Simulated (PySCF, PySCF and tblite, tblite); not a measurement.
# C3H6O: conformers and averaged spectra, part 4 of 4

PySCF and tblite. Atoms count from 0. The steps go on from the part before.

## Step 23: Boltzmann average: properties at PBE0/pcSseg-1 in chloroform

Job settings and geometry (Å):

```
{"job": {"study": "conf", "smiles": "C=CCO", "search": {"seed": 2147, "n_embed": 90, "ff_keep": 18, "window": 3.0, "nmax": 8, "temps": [250, 273.15, 298.15, 323.15, 373.15], "t_ref": 298.15, "order": 0.001, "geom": true}, "level": {"nmr": {"xc": "PBE0", "basis": "pcSseg-1", "solvent": "chloroform"}, "sp": {"xc": "B3LYP", "basis": "def2-TZVP", "solvent": "chloroform"}, "j": {"xc": "B3LYP", "basis": "pcJ-1", "top": 4}}, "kind": "conf"}, "charge": 0, "multiplicity": 1}
C      1.523222     0.260523    -0.290737
C      0.432807     0.116242     0.463102
C     -0.834171    -0.544759     0.016680
O     -1.961584     0.269268     0.213333
H      1.557913    -0.117815    -1.318362
H      2.424849     0.749562     0.087448
H      0.416071     0.509863     1.487361
H     -1.008933    -1.452251     0.619377
H     -0.731371    -0.877819    -1.036200
H     -1.809921     1.091841    -0.264529
```

Log:

```text
conformer  sym    E(xTB)   E(DFT)   G(298.15 K)  weight  dipole/D
    1     C1      0.000    0.034    0.105   0.3389    1.751
    2     C1      0.299    0.000    0.000   0.4047    1.744
    3     C1      0.608    0.962    0.890   0.0901    1.881
    4     C1      2.056    1.127    0.896   0.0892    1.956
    5     Cs      2.033    0.764    0.982   0.0771    2.310

mean shielding (ppm) by class
class atoms           250 K   273.15 K   298.15 K   323.15 K   373.15 K
  0 C  0             63.218     63.226     63.231     63.235     63.241
  1 C  1              34.97     35.011      35.05     35.085     35.145
  2 C  2            117.074    117.074    117.072     117.07    117.067
  3 O  3            306.864    307.084    307.295    307.482    307.799
  4 H  4             25.646     25.645     25.645     25.644     25.644
  5 H  5             25.779     25.779     25.779      25.78     25.781
  6 H  6             24.931     24.933     24.935     24.936     24.939
  7 H  7,8           27.003     27.001     26.998     26.995     26.991
  8 H  9             30.772     30.765     30.759     30.754     30.744
```

Run time: 1.7 min. Hardware: 1 thread of Intel Xeon Platinum 8259CL at 2.50GHz, shared host. This counts the runs that the step sums up.

The search (ETKDG and KDG, MMFF94s, GFN2-xTB) embedded 90 structures, kept 5 distinct ones after the force field and 5 after xTB; 5 were carried on (window 3.0 kcal/mol at the search's own energies). Energies: B3LYP/def2-TZVP in chloroform with D3(BJ).

Conformer by conformer (298 K):

```
no.  group  mirror pair  ΔE xTB  ΔE DFT    ΔG  weight (%)  μ (D)  C0–C1–C2–O3 (°)  C1–C2–O3–H9 (°)      A, B, C (GHz)
  1     C1          yes    0.00    0.03  0.10        33.9   1.75                7               60  16.96, 5.99, 4.61
  2     C1          yes    0.30    0.00  0.00        40.5   1.74             -127               57  26.73, 4.31, 4.19
  3     C1          yes    0.61    0.96  0.89         9.0   1.88             -124              -61  27.14, 4.28, 4.14
  4     C1          yes    2.06    1.13  0.90         8.9   1.96             -132             -170  29.00, 4.29, 4.10
  5     Cs           no    2.03    0.76  0.98         7.7   2.31                0             -180  17.32, 6.06, 4.62
```

Energies in kcal/mol. ΔG holds xTB vibrations and rotation, symmetry numbers and mirror pairs.

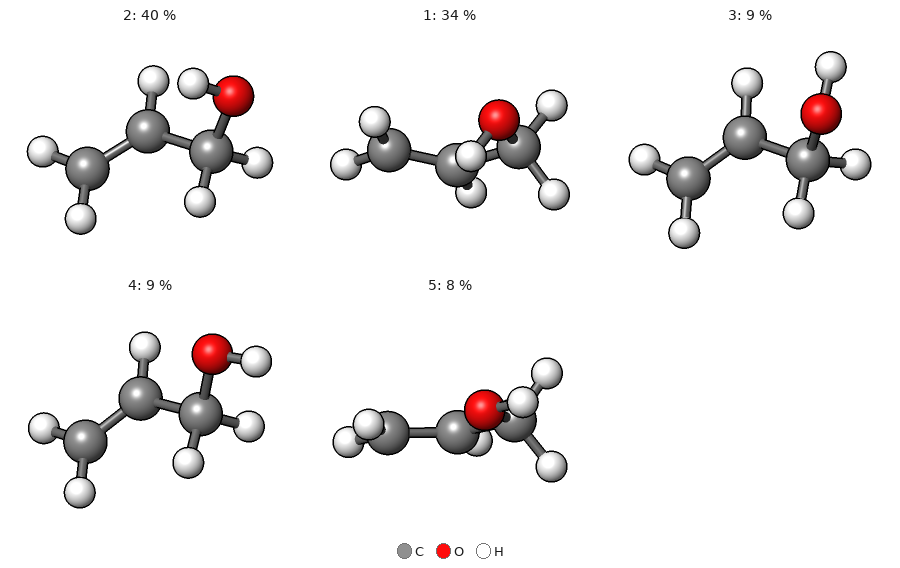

Conformers, most populated first.

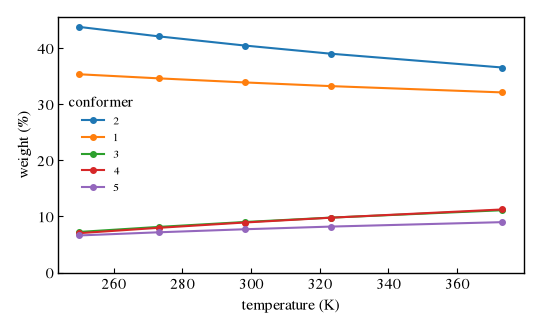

Weights against temperature.

How the weights hang on the way they are made:

```
                                  scheme    2   1   3   4   5  mean μ (D)
                         DFT free energy   40  34   9   9   8        1.82
            DFT energy, symmetry counted   41  39   8   6   6        1.80
                        DFT energy alone   39  37   8   6  11        1.83
            xTB energy, symmetry counted   30  50  18   2   1        1.78
                         xTB free energy   31  45  21   2   1        1.79
                   lowest conformer only  100   0   0   0   0        1.74
                           equal weights   20  20  20  20  20        1.93
conformers found from three starts alone   82   0  18   0   0        1.77
```

Shifts against references run at the same level (13C TMS 185.2, 17O H2O 341.0, 1H TMS 31.25 ppm of shielding), by class of atoms, at 298 K:

```
 atoms                                 environment  no. 2  no. 1  no. 3  average
    C1                                   alkene CH  150.0  151.4  149.4    150.1
    C0                        terminal =CH2 carbon  125.0  118.1  124.3    121.9
    C2                 allylic sp3 CH2 bonded to O   69.4   66.4   69.0     68.1
    H6                    hydrogen on an alkene CH   6.34   6.33   6.19     6.31
    H4          hydrogen on a terminal =CH2 carbon   5.54   5.67   5.53     5.60
    H5          hydrogen on a terminal =CH2 carbon   5.42   5.54   5.42     5.47
H7, H8  hydrogen on an allylic sp3 CH2 bonded to O   4.16   4.30   4.16     4.25
    H9               hydrogen on an alcohol oxygen   0.41   0.42   0.38     0.49
    O3                              alcohol oxygen   43.5   25.9   36.4     33.7
```

Couplings (Hz, B3LYP/pcJ-1; one pair named for each class, the eight largest averages at most for each number of bonds), from conformers that hold 92 % of the weight:

```
 pair  bonds  no. 2  no. 1  no. 3  average
C0–H5      1  169.4  170.6  169.1    169.8
C0–H4      1  163.5  165.7  164.9    164.5
C1–H6      1  161.6  159.9  156.5    160.6
C2–H7      1  145.4  145.2  145.2    144.9
C0–C1      1   75.2   78.0   76.5     76.6
O3–H9      1  -69.8  -70.4  -70.2    -70.1
C1–C2      1   46.2   44.8   47.6     46.4
C2–O3      1   20.0   20.9   20.8     20.3
H7–H8      2  -14.8  -21.4  -15.0    -16.9
O3–H7      2   -8.2   -8.8   -9.7     -8.1
C2–H6      2    3.0   11.1    3.6      6.0
C1–H7      2   -2.6   -4.8   -2.8     -3.7
C2–H9      2   -3.2   -3.3   -3.0     -3.1
H4–H5      2    2.1    2.2    1.9      2.1
C1–H4      2   -1.4   -2.5   -1.0     -1.8
C1–O3      2    0.1    0.3    0.5     -0.7
H4–H6      3   18.3   18.4   17.8     18.3
C2–H5      3   13.7   10.6   13.8     12.7
H5–H6      3   11.2   11.8   11.3     11.5
H7–H9      3    9.3    9.3    9.5      8.6
C2–H4      3    8.3    7.0    8.4      7.9
C0–H7      3    6.5    5.6    6.7      6.2
H6–H7      3    7.6    3.0    7.7      5.9
C1–H9      3    1.1    0.8    1.1      1.9
H4–H7      4   -1.7   -3.5   -1.6     -2.4
H5–H7      4   -1.5   -3.4   -1.2     -2.2
```

Effective distances for nuclear Overhauser effects, ⟨r⁻⁶⟩^(−1/6) as a mean over all pairs of two classes, so longer than the nearest pair where a class holds remote atoms (Å): H4···H5 1.87; H5···H6 2.46; H7···H9 2.48; H6···H7 2.64; H4···H9 2.78; H4···H7 2.87; H6···H9 3.05; H4···H6 3.09.

## Step 24: Summary of results

What follows sums up all 4 parts.

```
                                         quantity                                                value
                                       conformers  5; the first in weight is no. 2 (C1), 40 % at 298 K
                          root-mean-square dipole                                               1.83 D
averaged 13C shifts (PBE0/pcSseg-1 in chloroform)                               150.1, 121.9, 68.1 ppm
 averaged 1H shifts (PBE0/pcSseg-1 in chloroform)                     6.31, 5.60, 5.47, 4.25, 0.49 ppm
```

Conformer 2 leads with 40 % at 298 K, and its share goes from 44 % at 250 K to 37 % at 373 K. Among conformers over 5 %, C0 differs by 6.9 ppm, while the average moves by 0.0 ppm from 250 to 373 K. Among vicinal couplings, H6–H7 differs most between the conformers listed (7.6 for no. 2, 3.0 for no. 1, 7.7 for no. 3; average 5.9 Hz). Protons on O, N, S or Se exchange and bind to solvent, so their values hold for the lone molecule only.
